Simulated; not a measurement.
## Geometry relaxation of La₂Pt₆H (part 1 of 2)

The run: geometry relaxation of La₂Pt₆H (slab, 9 atoms in the cell). Method and program: DFT, PBE, plane waves, PAW, no spin polarisation.

The input holds or restrains some coordinates. Forces given for the steps count only the free coordinates. Figures and captions count atoms from 1; the log counts them from 0 in places.

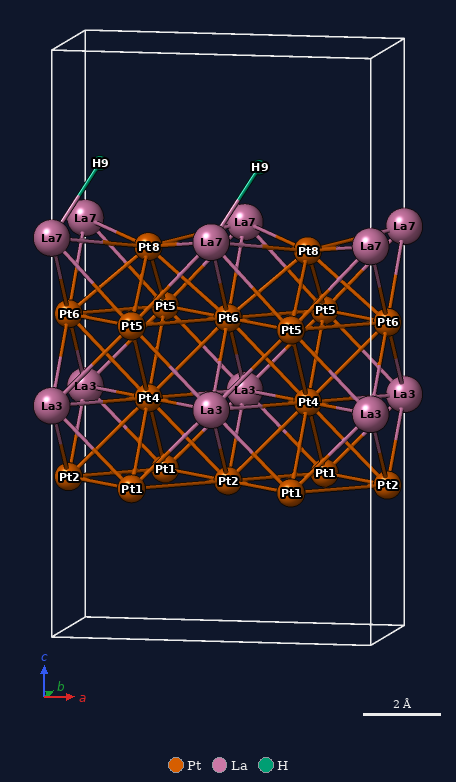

**Figure 1.** The input geometry (ball-and-stick view of the 2 × 1 repeat of the cell, with the vacuum cut short, seen slightly off an axis; atoms are numbered from 1 in the order of the input). An atom can appear more than once, as a periodic image.

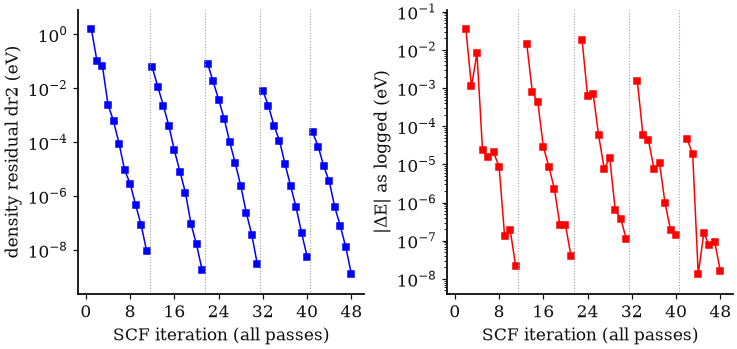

**Figure 2.** Convergence of the self-consistent field: density residual dr2 and size of the energy change against the SCF iteration. The dotted lines part the SCF passes of the relaxation: geometry steps, rejected trials and re-solves on a re-selected basis. The 5 passes take 8 to 11 iterations each, 48 in all.

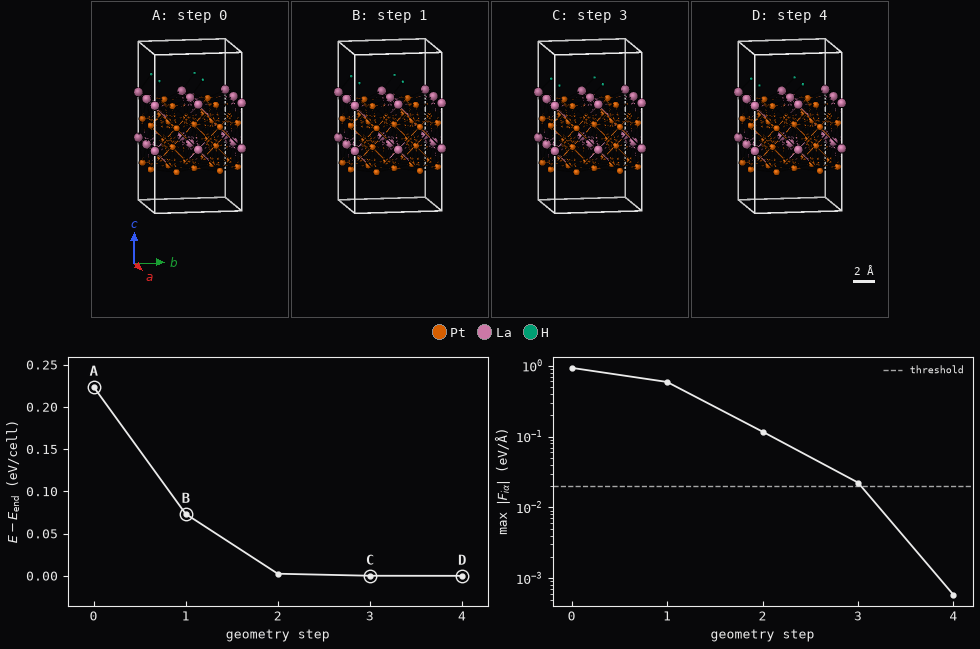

**Figure 3.** Frames of the restrained relaxation (ball-and-stick view of the 2 × 2 repeat of the cell, with the vacuum cut short, seen slightly off an axis) above the curves, on which the letters mark them (the first geometry is step 0 here and step 1 in the log).

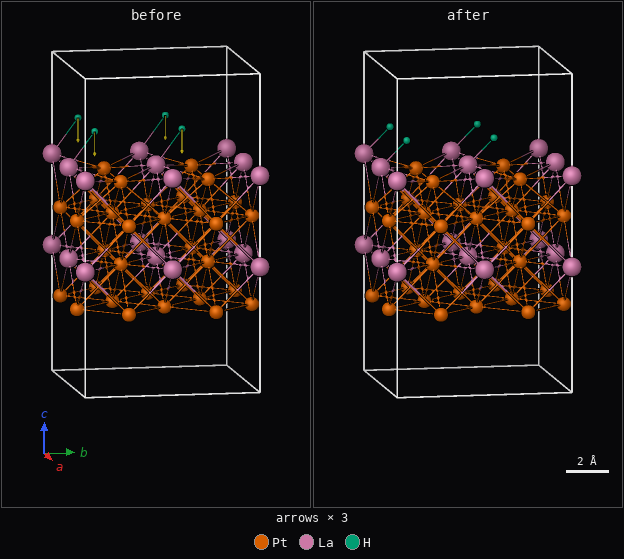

**Figure 4.** Before (left) and after (right) the restrained relaxation, at one scale (ball-and-stick view of the 2 × 2 repeat of the cell, with the vacuum cut short, seen slightly off an axis). The yellow arrows give the displacements, magnified 3 times. H9 moves most: 0.43 Å. Pt and La stay in place. The cell doesn't change. Distances before and after: La7–H9 2.388 → 2.069 Å. The energy falls by 0.224 eV per cell of the calculation in 4 geometry steps. The largest force component goes from 0.93 to 0.00059 eV/Å. (Atoms are counted from 1 in the order of the input.)

The input and output of the run follow.

### Input file
```yaml
crystal:
  lattice:
    - [4.2360015662, 0.0, 0.0]
    - [0.0, 4.2360015662, 0.0]
    - [0.0, 0.0, 25.3540023493]
  atoms:
    - { symbol: Pt, position: [0.5, 0.0, 0.335252789] }
    - { symbol: Pt, position: [0.0, 0.5, 0.335252789] }
    - { symbol: La, position: [0.0, 0.0, 0.4187899266] }
    - { symbol: Pt, position: [0.5, 0.5, 0.4187899266] }
    - { symbol: Pt, position: [0.5, 0.0, 0.5035719766] }
    - { symbol: Pt, position: [0.0, 0.5, 0.5035719766] }
    - { symbol: La, position: [0.0, 0.0, 0.5922923954] }
    - { symbol: Pt, position: [0.5, 0.5, 0.5751424274] }
    - { symbol: H, position: [0.25, 0.25, 0.6656535939] }
  symmetry: { detect: false }
basis:
  ecutwfc: 420
  precision: f64
kpoints:
  mp_grid: { grid: [7, 7, 1] }
hamiltonian:
  xc: pbe
scf:
  occupations: { method: gaussian, width: 0.1 }
  eigensolver: { kind: davidson }
  convergence: { dr2_threshold: 1.0e-08 }
output:
  forces: true
  eigenvalues: true
relax:
  adjacent_minimum: "off"
  f_tol: 0.02
  max_steps: 25
  constraints: [{ sites: [0, 1, 2, 3, 4, 5, 6, 7] }, { site: 8, fix: xy }]
efield:
  axis: 3
  dipole_correction: true
  ramp_width: 0.04
```

Run as:
```bash
dft run input.yaml --threads 4 --pin off --max-ram 10240MiB --backend cpu --events-out ev --progress --plain --runs-dir out
```

### What the program printed
```
Engine: dft, aarch64-unknown-linux-gnu
Pseudopotentials: kind: paw
Pseudopotential: Pt, paw, valence charge 18, recommended cutoff 420 eV (normal), Pt.paw
Pseudopotential: La, paw, valence charge 11, recommended cutoff 420 eV (normal), La.paw
Pseudopotential: H, paw, valence charge 1, recommended cutoff 420 eV (normal), H.paw
Functional definition: PBE
  parameter kappa = 0.804
  parameter beta = 0.06672455060314922
  exchange = pbe_x(kappa = kappa, mu = beta*pi^2/3)
  correlation = pbe_c(beta = beta)
Crystal: 9 atoms, lattice volume = 454.945 Å³
Basis set: ecut = 420 eV, 8789 PW (Γ), exchange–correlation on 60×60×360 points (8 copies of the dense FFT grid, shifted against one another)
Bands: 79, of which v1, the nominal top of the filled ones, is band 66 counted from 1 (65 counted from 0)
Symmetry: 1 space group operations
k-points: 25 of 49 (time reversal used)
Non-local potential: Pt, projectors of the file, l = 0: 3, l = 1: 2, l = 2: 2, l = 3: 1
Non-local potential: La, projectors of the file, l = 0: 3, l = 1: 2, l = 2: 2, l = 3: 3
Non-local potential: H, projectors of the file, l = 0: 2, l = 1: 1
PAW form: soft (Blöchl's): semilocal exchange-correlation on the pseudo side does not see the compensation charge
PAW one-centre angular grid: Pt, 590 points (default); XC on 64 Gauss nodes
PAW one-centre angular grid: La, 590 points (default); XC on 64 Gauss nodes
PAW one-centre angular grid: H, 110 points (default); XC on 64 Gauss nodes
Initial density: superposition of atomic densities (neutral atoms: chi_scale 0, normalization atom), corrected by the library's trained network
Initial wavefunctions: pseudopotential atomic-orbital guess
Functional: x = pbe(κ = 0.804, μ = 0.2195149727645171), c = pbe(β = 0.06672455060314922)
SCF iter   1: F=—  HF=-87656.577640 eV  |F-HF|=—  |Δ(HF+E_count)|=         —  Δρ=4.71e-3  dr2=1.52e0  ethr=1.77e-3  p=-0.048 e·Å  D=-1.91e-2 V/Å  ΔV_dip=0.48 eV  dr2_dipole=7.77e-1  V_vac-E_F(+/−)=5.82/5.34 eV  ⟨swp⟩=6.4  Hψ=8736  notcnv=0
efield: sawtooth ramp at fractional position 0.9805 (placed from the atoms, in the widest stretch of the axis that holds none; the zero of the levels goes with the place), width 0.0400; the density the first Hamiltonian is built on has a dipole p = -0.048 e·Å; the dipole correction subtracts the counter field D = -1.91e-2 V/Å, which shifts the + side's vacuum level by +0.48 eV against the − side's; the planar-averaged density in the ramp window peaks in size at 1.4e-5 e/Å³
preconditioner: auto → LDOS  [metal: Δε(μ)=0.047 eV  Ē_g=6.822 eV  σ=0.100 eV  W_gap=0.26  n_scr=88 (ndim 8)  ℏωp=15.5 eV  f_vac=0.587  D(μ)=6.73/eV (n_scr^D=32)  β→1.0]
iter 2 solved again at ethr=8.59e-5 eV; its pass at ethr=1.16e-3 eV (dr2=1.13e-1 eV) is discarded
SCF iter   2: F=—  HF=-87656.543439 eV  |F-HF|=—  |Δ(HF+E_count)|=   3.42e-2  Δρ=2.29e-3  dr2=1.04e-1  ethr=8.59e-5  p=-0.011 e·Å  D=-4.36e-3 V/Å  ΔV_dip=0.11 eV  dr2_dipole=3.70e-2  V_vac-E_F(+/−)=5.54/5.43 eV  ⟨swp⟩=7.2  Hψ=8849  notcnv=0  defer=49
SCF iter   3: F=—  HF=-87656.544536 eV  |F-HF|=—  |Δ(HF+E_count)|=   1.10e-3  Δρ=1.93e-3  dr2=6.51e-2  ethr=7.92e-5  p=-0.002 e·Å  D=-9.87e-4 V/Å  ΔV_dip=0.03 eV  dr2_dipole=2.29e-2  V_vac-E_F(+/−)=5.43/5.41 eV  ⟨swp⟩=5.1  Hψ=5163  notcnv=0  defer=6
SCF iter   4: F=—  HF=-87656.536343 eV  |F-HF|=—  |Δ(HF+E_count)|=   8.19e-3  Δρ=4.70e-4  dr2=2.45e-3  ethr=4.97e-5  p=0.009 e·Å  D=3.56e-3 V/Å  ΔV_dip=-0.09 eV  dr2_dipole=1.50e-5  V_vac-E_F(+/−)=5.40/5.49 eV  ⟨swp⟩=3.1  Hψ=4397  notcnv=0  defer=2
SCF iter   5: F=—  HF=-87656.536320 eV  |F-HF|=—  |Δ(HF+E_count)|=   2.38e-5  Δρ=2.07e-4  dr2=6.01e-4  ethr=1.87e-6  p=0.010 e·Å  D=3.93e-3 V/Å  ΔV_dip=-0.10 eV  dr2_dipole=1.04e-5  V_vac-E_F(+/−)=5.38/5.48 eV  ⟨swp⟩=3.6  Hψ=4586  notcnv=0
SCF iter   6: F=—  HF=-87656.536335 eV  |F-HF|=—  |Δ(HF+E_count)|=   1.54e-5  Δρ=9.37e-5  dr2=8.87e-5  ethr=4.59e-7  p=0.011 e·Å  D=4.36e-3 V/Å  ΔV_dip=-0.11 eV  dr2_dipole=2.50e-6  V_vac-E_F(+/−)=5.38/5.49 eV  ⟨swp⟩=3.0  Hψ=3707  notcnv=0
SCF iter   7: F=—  HF=-87656.536356 eV  |F-HF|=—  |Δ(HF+E_count)|=   2.06e-5  Δρ=3.24e-5  dr2=9.20e-6  ethr=6.77e-8  p=0.012 e·Å  D=4.61e-3 V/Å  ΔV_dip=-0.12 eV  dr2_dipole=4.08e-8  V_vac-E_F(+/−)=5.37/5.49 eV  ⟨swp⟩=4.3  Hψ=4309  notcnv=0
SCF iter   8: F=—  HF=-87656.536364 eV  |F-HF|=—  |Δ(HF+E_count)|=   8.70e-6  Δρ=1.38e-5  dr2=2.91e-6  ethr=7.03e-9  p=0.012 e·Å  D=4.62e-3 V/Å  ΔV_dip=-0.12 eV  dr2_dipole=3.27e-7  V_vac-E_F(+/−)=5.37/5.49 eV  ⟨swp⟩=3.8  Hψ=4632  notcnv=0
SCF iter   9: F=—  HF=-87656.536364 eV  |F-HF|=—  |Δ(HF+E_count)|=   1.31e-7  Δρ=5.31e-6  dr2=4.66e-7  ethr=2.22e-9  p=0.012 e·Å  D=4.62e-3 V/Å  ΔV_dip=-0.12 eV  dr2_dipole=2.42e-8  V_vac-E_F(+/−)=5.37/5.49 eV  ⟨swp⟩=3.0  Hψ=3816  notcnv=0
SCF iter  10: F=—  HF=-87656.536365 eV  |F-HF|=—  |Δ(HF+E_count)|=   1.96e-7  Δρ=2.47e-6  dr2=8.29e-8  ethr=3.56e-10  p=0.012 e·Å  D=4.62e-3 V/Å  ΔV_dip=-0.12 eV  dr2_dipole=2.92e-10  V_vac-E_F(+/−)=5.37/5.49 eV  ⟨swp⟩=4.0  Hψ=4578  notcnv=0
SCF iter  11: F=-87656.536365 eV  HF=-87656.536365 eV  |F-HF|=5.86e-8  |Δ(HF+E_count)|=   2.12e-8  Δρ=9.45e-7  dr2=8.81e-9  ethr=6.33e-11  p=0.012 e·Å  D=4.62e-3 V/Å  ΔV_dip=-0.12 eV  dr2_dipole=1.86e-11  V_vac-E_F(+/−)=5.37/5.49 eV  ⟨swp⟩=3.1  Hψ=4171  notcnv=0
SCF 1 converged in 11 iterations: F = -87656.536365 eV  dr2 = 8.81e-9
  Residual-converged pass: ⟨swp⟩=4.0  Hψ=6051  notcnv=0  max |occ|·‖R‖ = 1.9e-6 eV (tolerance 2.1e-6 eV)  dr2=8.01e-9  dr2_onsite=1.71e-10  max |Δocc| = 5.1e-10
  greatest PAW one-centre occupation: 1.000 electrons in one spin orbital (limit 2), on the Pt atom at site 7 (counted from 0), in its partial waves of l = 0
relax step   1: F+E_penalty+E_count = -87656.53636463 eV  Δ(F+E_penalty+E_count) = +0.000e0 eV  max|allowed force component| = 9.324e-1 eV/Å  Δτ_max = 0.0000 Å  (11 SCF iters, accepted)
Initial density: handed on by an earlier stage of this run
Initial wavefunctions: those handed on with the density
iter 1 solved again at ethr=4.27e-5 eV; its pass at ethr=1.00e-1 eV (dr2=5.60e-2 eV) is discarded
SCF iter   1: F=—  HF=-87656.700961 eV  |F-HF|=—  |Δ(HF+E_count)|=         —  Δρ=2.64e-3  dr2=5.96e-2  ethr=4.27e-5  p=0.012 e·Å  D=4.62e-3 V/Å  ΔV_dip=-0.12 eV  dr2_dipole=1.44e-2  V_vac-E_F(+/−)=5.36/5.48 eV  ⟨swp⟩=5.0  Hψ=7248  notcnv=0  defer=1
efield: sawtooth ramp at fractional position 0.9805 (handed on by an earlier solve), width 0.0400; the density the first Hamiltonian is built on has a dipole p = 0.012 e·Å; the dipole correction subtracts the counter field D = 4.62e-3 V/Å, which shifts the + side's vacuum level by -0.12 eV against the − side's; the planar-averaged density in the ramp window peaks in size at 2.5e-6 e/Å³
preconditioner: auto → LDOS  [metal: Δε(μ)=0.029 eV  Ē_g=6.716 eV  σ=0.100 eV  W_gap=0.16  n_scr=88 (ndim 8)  ℏωp=15.5 eV  f_vac=0.590  D(μ)=8.28/eV (n_scr^D=50)  β→1.0]
SCF iter   2: F=—  HF=-87656.686593 eV  |F-HF|=—  |Δ(HF+E_count)|=   1.44e-2  Δρ=7.24e-4  dr2=1.15e-2  ethr=4.27e-5  p=0.039 e·Å  D=1.56e-2 V/Å  ΔV_dip=-0.40 eV  dr2_dipole=4.76e-3  V_vac-E_F(+/−)=5.09/5.48 eV  ⟨swp⟩=5.9  Hψ=4426  notcnv=0  defer=18
SCF iter   3: F=—  HF=-87656.687397 eV  |F-HF|=—  |Δ(HF+E_count)|=   8.05e-4  Δρ=5.67e-4  dr2=2.28e-3  ethr=8.77e-6  p=0.050 e·Å  D=1.97e-2 V/Å  ΔV_dip=-0.50 eV  dr2_dipole=8.77e-5  V_vac-E_F(+/−)=4.99/5.49 eV  ⟨swp⟩=3.4  Hψ=4343  notcnv=0
SCF iter   4: F=—  HF=-87656.686973 eV  |F-HF|=—  |Δ(HF+E_count)|=   4.24e-4  Δρ=1.87e-4  dr2=4.08e-4  ethr=1.74e-6  p=0.052 e·Å  D=2.09e-2 V/Å  ΔV_dip=-0.53 eV  dr2_dipole=7.29e-5  V_vac-E_F(+/−)=4.96/5.49 eV  ⟨swp⟩=3.6  Hψ=4575  notcnv=0
SCF iter   5: F=—  HF=-87656.686944 eV  |F-HF|=—  |Δ(HF+E_count)|=   2.89e-5  Δρ=6.69e-5  dr2=4.91e-5  ethr=3.11e-7  p=0.054 e·Å  D=2.14e-2 V/Å  ΔV_dip=-0.54 eV  dr2_dipole=5.09e-6  V_vac-E_F(+/−)=4.95/5.49 eV  ⟨swp⟩=3.0  Hψ=4058  notcnv=0
SCF iter   6: F=—  HF=-87656.686953 eV  |F-HF|=—  |Δ(HF+E_count)|=   8.70e-6  Δρ=2.37e-5  dr2=8.13e-6  ethr=3.75e-8  p=0.054 e·Å  D=2.17e-2 V/Å  ΔV_dip=-0.55 eV  dr2_dipole=3.92e-7  V_vac-E_F(+/−)=4.94/5.49 eV  ⟨swp⟩=4.2  Hψ=4070  notcnv=0
SCF iter   7: F=—  HF=-87656.686955 eV  |F-HF|=—  |Δ(HF+E_count)|=   2.27e-6  Δρ=9.18e-6  dr2=1.33e-6  ethr=6.21e-9  p=0.055 e·Å  D=2.17e-2 V/Å  ΔV_dip=-0.55 eV  dr2_dipole=5.39e-8  V_vac-E_F(+/−)=4.94/5.49 eV  ⟨swp⟩=3.0  Hψ=3801  notcnv=0
iter 8 solved again at ethr=7.09e-11 eV; its pass at ethr=1.02e-9 eV (dr2=9.29e-8 eV) is discarded
SCF iter   8: F=—  HF=-87656.686955 eV  |F-HF|=—  |Δ(HF+E_count)|=   2.57e-7  Δρ=2.91e-6  dr2=9.21e-8  ethr=7.09e-11  p=0.055 e·Å  D=2.17e-2 V/Å  ΔV_dip=-0.55 eV  dr2_dipole=6.64e-9  V_vac-E_F(+/−)=4.94/5.49 eV  ⟨swp⟩=3.9  Hψ=8396  notcnv=0
SCF iter   9: F=—  HF=-87656.686956 eV  |F-HF|=—  |Δ(HF+E_count)|=   2.57e-7  Δρ=1.23e-6  dr2=1.60e-8  ethr=7.03e-11  p=0.055 e·Å  D=2.17e-2 V/Å  ΔV_dip=-0.55 eV  dr2_dipole=1.87e-9  V_vac-E_F(+/−)=4.94/5.49 eV  ⟨swp⟩=3.1  Hψ=4337  notcnv=0
SCF iter  10: F=-87656.686956 eV  HF=-87656.686956 eV  |F-HF|=1.12e-8  |Δ(HF+E_count)|=   3.97e-8  Δρ=5.34e-7  dr2=1.85e-9  ethr=1.22e-11  p=0.055 e·Å  D=2.17e-2 V/Å  ΔV_dip=-0.55 eV  dr2_dipole=5.50e-11  V_vac-E_F(+/−)=4.94/5.49 eV  ⟨swp⟩=3.1  Hψ=4448  notcnv=0
SCF 2 converged in 10 iterations: F = -87656.686956 eV  dr2 = 1.85e-9
  Residual-converged pass: ⟨swp⟩=3.8  Hψ=5038  notcnv=0  max |occ|·‖R‖ = 2.1e-6 eV (tolerance 2.1e-6 eV)  dr2=1.78e-9  dr2_onsite=3.57e-11  max |Δocc| = 2.0e-11
relax step   2: F+E_penalty+E_count = -87656.68695571 eV  Δ(F+E_penalty+E_count) = -1.506e-1 eV  max|allowed force component| = 5.894e-1 eV/Å  Δτ_max = 0.1950 Å  (10 SCF iters, accepted)
SCF iter   1: F=—  HF=-87656.776272 eV  |F-HF|=—  |Δ(HF+E_count)|=         —  Δρ=3.16e-3  dr2=8.30e-2  ethr=4.55e-4  p=0.055 e·Å  D=2.17e-2 V/Å  ΔV_dip=-0.55 eV  dr2_dipole=2.08e-2  V_vac-E_F(+/−)=4.93/5.48 eV  ⟨swp⟩=4.8  Hψ=4581  notcnv=0
efield: sawtooth ramp at fractional position 0.9805 (handed on by an earlier solve), width 0.0400; the density the first Hamiltonian is built on has a dipole p = 0.055 e·Å; the dipole correction subtracts the counter field D = 2.17e-2 V/Å, which shifts the + side's vacuum level by -0.55 eV against the − side's; the planar-averaged density in the ramp window peaks in size at 3.1e-6 e/Å³
preconditioner: auto → LDOS  [metal: Δε(μ)=0.042 eV  Ē_g=6.746 eV  σ=0.100 eV  W_gap=0.22  n_scr=88 (ndim 8)  ℏωp=15.5 eV  f_vac=0.593  D(μ)=8.20/eV (n_scr^D=50)  β→1.0]
SCF iter   2: F=—  HF=-87656.757936 eV  |F-HF|=—  |Δ(HF+E_count)|=   1.83e-2  Δρ=8.94e-4  dr2=1.80e-2  ethr=6.33e-5  p=0.085 e·Å  D=3.38e-2 V/Å  ΔV_dip=-0.86 eV  dr2_dipole=7.06e-3  V_vac-E_F(+/−)=4.62/5.48 eV  ⟨swp⟩=6.1  Hψ=4687  notcnv=0  defer=12
SCF iter   3: F=—  HF=-87656.758552 eV  |F-HF|=—  |Δ(HF+E_count)|=   6.16e-4  Δρ=7.28e-4  dr2=3.79e-3  ethr=1.38e-5  p=0.096 e·Å  D=3.82e-2 V/Å  ΔV_dip=-0.97 eV  dr2_dipole=2.57e-4  V_vac-E_F(+/−)=4.52/5.49 eV  ⟨swp⟩=3.6  Hψ=4338  notcnv=0  defer=3
SCF iter   4: F=—  HF=-87656.757842 eV  |F-HF|=—  |Δ(HF+E_count)|=   7.11e-4  Δρ=2.43e-4  dr2=7.45e-4  ethr=2.89e-6  p=0.099 e·Å  D=3.95e-2 V/Å  ΔV_dip=-1.00 eV  dr2_dipole=1.53e-4  V_vac-E_F(+/−)=4.48/5.49 eV  ⟨swp⟩=3.2  Hψ=4541  notcnv=0
SCF iter   5: F=—  HF=-87656.757784 eV  |F-HF|=—  |Δ(HF+E_count)|=   5.74e-5  Δρ=9.74e-5  dr2=1.01e-4  ethr=5.69e-7  p=0.101 e·Å  D=4.03e-2 V/Å  ΔV_dip=-1.02 eV  dr2_dipole=1.16e-5  V_vac-E_F(+/−)=4.47/5.49 eV  ⟨swp⟩=3.2  Hψ=3999  notcnv=0
SCF iter   6: F=—  HF=-87656.757776 eV  |F-HF|=—  |Δ(HF+E_count)|=   7.71e-6  Δρ=4.14e-5  dr2=1.69e-5  ethr=7.72e-8  p=0.102 e·Å  D=4.05e-2 V/Å  ΔV_dip=-1.03 eV  dr2_dipole=2.36e-7  V_vac-E_F(+/−)=4.46/5.49 eV  ⟨swp⟩=4.1  Hψ=4026  notcnv=0
SCF iter   7: F=—  HF=-87656.757791 eV  |F-HF|=—  |Δ(HF+E_count)|=   1.48e-5  Δρ=1.59e-5  dr2=2.38e-6  ethr=1.29e-8  p=0.102 e·Å  D=4.05e-2 V/Å  ΔV_dip=-1.03 eV  dr2_dipole=2.86e-8  V_vac-E_F(+/−)=4.46/5.49 eV  ⟨swp⟩=3.2  Hψ=3921  notcnv=0
SCF iter   8: F=—  HF=-87656.757792 eV  |F-HF|=—  |Δ(HF+E_count)|=   6.36e-7  Δρ=5.22e-6  dr2=2.43e-7  ethr=1.82e-9  p=0.102 e·Å  D=4.05e-2 V/Å  ΔV_dip=-1.03 eV  dr2_dipole=9.05e-9  V_vac-E_F(+/−)=4.46/5.49 eV  ⟨swp⟩=4.1  Hψ=4558  notcnv=0
SCF iter   9: F=—  HF=-87656.757792 eV  |F-HF|=—  |Δ(HF+E_count)|=   3.75e-7  Δρ=2.03e-6  dr2=3.61e-8  ethr=1.86e-10  p=0.102 e·Å  D=4.05e-2 V/Å  ΔV_dip=-1.03 eV  dr2_dipole=5.54e-9  V_vac-E_F(+/−)=4.46/5.49 eV  ⟨swp⟩=3.8  Hψ=4605  notcnv=0
iter 10 solved again at ethr=2.32e-12 eV; its pass at ethr=2.76e-11 eV (dr2=3.04e-9 eV) is discarded
SCF iter  10: F=-87656.757792 eV  HF=-87656.757792 eV  |F-HF|=2.21e-8  |Δ(HF+E_count)|=   1.10e-7  Δρ=7.49e-7  dr2=2.91e-9  ethr=3.32e-12 (applied; sched 2.32e-12)  p=0.102 e·Å  D=4.05e-2 V/Å  ΔV_dip=-1.03 eV  dr2_dipole=9.99e-11  V_vac-E_F(+/−)=4.46/5.49 eV  ⟨swp⟩=3.2  Hψ=8139  notcnv=0
SCF 3 converged in 10 iterations: F = -87656.757792 eV  dr2 = 2.91e-9
  Residual-converged pass: ⟨swp⟩=3.5  Hψ=5027  notcnv=0  max |occ|·‖R‖ = 2.1e-6 eV (tolerance 2.1e-6 eV)  dr2=2.78e-9  dr2_onsite=6.12e-11  max |Δocc| = 1.6e-11
relax step   3: F+E_penalty+E_count = -87656.75779244 eV  Δ(F+E_penalty+E_count) = -7.084e-2 eV  max|allowed force component| = 1.173e-1 eV/Å  Δτ_max = 0.1950 Å  (10 SCF iters, accepted)
```

Run time: the run behind this (9 atoms in its input) took 4.2 min (wall time) on 4 threads of Arm Neoverse V1, with a peak memory of 1.3 GiB. The host was shared with other jobs. The program was a development build.
